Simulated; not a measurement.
```tsv
atom	x (Å)	y (Å)	z (Å)
Hf	-0.4428	0.7732	0.9447
O	-0.6867	-1.2051	-0.2238
C	0.2818	-0.8899	-1.2927
C	0.9037	0.4030	-0.8477
H	-1.5285	-1.5290	-0.5574
Cl	-2.8173	0.8524	0.6415
Cl	0.0945	3.0524	1.2430
O	0.2523	-0.1229	2.4688
H	0.9660	-1.7381	-1.3514
H	-0.2707	-0.8078	-2.2307
H	0.7978	1.2054	-1.5811
H	1.9592	0.3150	-0.5853
H	0.4907	-0.3086	3.3719
```

The product side of a reaction path; geometry: PBE0-D4/def2-TZVP; core potentials replace the inner electrons of Hf.

Computed with RKS PBE0-D4/def2-TZVPP.

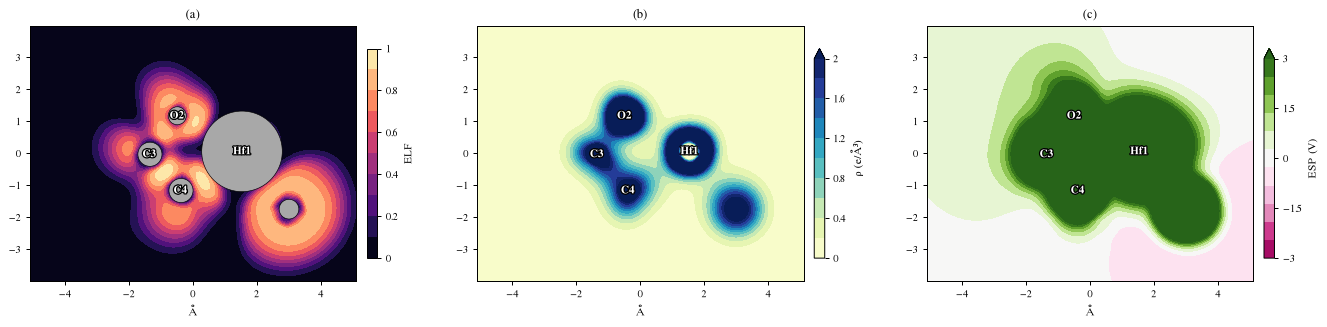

C$_{2}$H$_{6}$Cl$_{2}$HfO$_{2}$. (a) electron localisation function; (b) electron density; (c) electrostatic potential on the plane of atoms Hf1, C3 and O2. Grey discs cover the atomic cores in the ELF map.

### What do the fields say about this system?

Atoms in the plane: Hf, O and C. C–O (1.48 Å): ρ at the midpoint is about 1.7 e/Å³, with its minimum of 1.5 e/Å³ about 0.5 Å from C; the ELF peaks at about 0.85 between the atoms, as expected for a polar covalent bond. C–C (1.50 Å): ρ at the midpoint is about 1.7 e/Å³; the ELF peaks at about 0.95 between the atoms, as expected for localised, covalent bonding. C–Hf (2.27 Å): ρ at the midpoint is about 0.63 e/Å³; the ELF peaks at about 0.95 in the valence shell of C, 0.8 Å from its nucleus, and is about 0.50 at the midpoint. Outside the dense part of the molecule the potential is most negative (−0.8 V) near Cl7, which lies off the plane.

Run time: the PBE0-D4/def2-TZVPP run behind this (13 atoms in its input) took 3.2 s of wall time on one NVIDIA H100 GPU, with 2 threads of AMD EPYC 7R13. Command: `dft run in.yaml --threads 2 --pin off --events-out ev --progress --plain --max-ram 32768MiB --backend cuda --devices 0, --max-vram 18GiB`. The host and GPU were shared, so the time is rough. The program was a development build.
